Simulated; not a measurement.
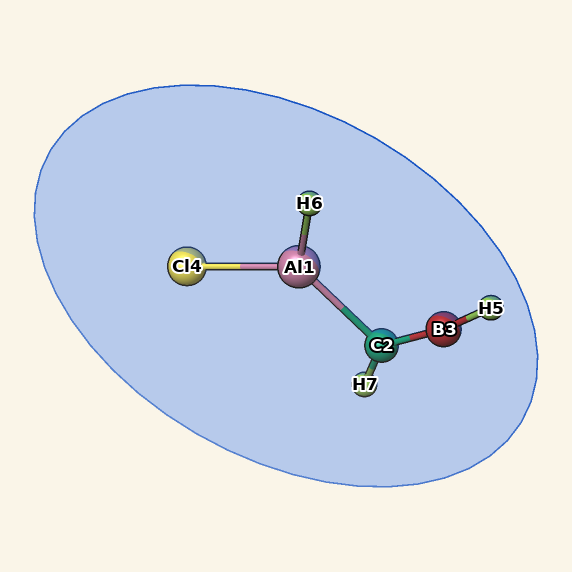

A disc through the centre of mass is drawn in. Atoms fade into the background with distance from the viewer. The geometry was computed by an optimisation with PBE0-D4/def2-TZVP. No frequency run is at hand to confirm it as a minimum.

### Is the plane of the disc a mirror plane of the structure?

Yes. The reflection leaves Al1, C2, B3, Cl4, H5, H6, H7 in place. The point group is Cs.

The PBE0-D4/def2-TZVP run behind this (7 atoms in its input) took 30 s of wall time on 2 threads of Arm Neoverse V2. The host was shared with other jobs. The program was a development build.
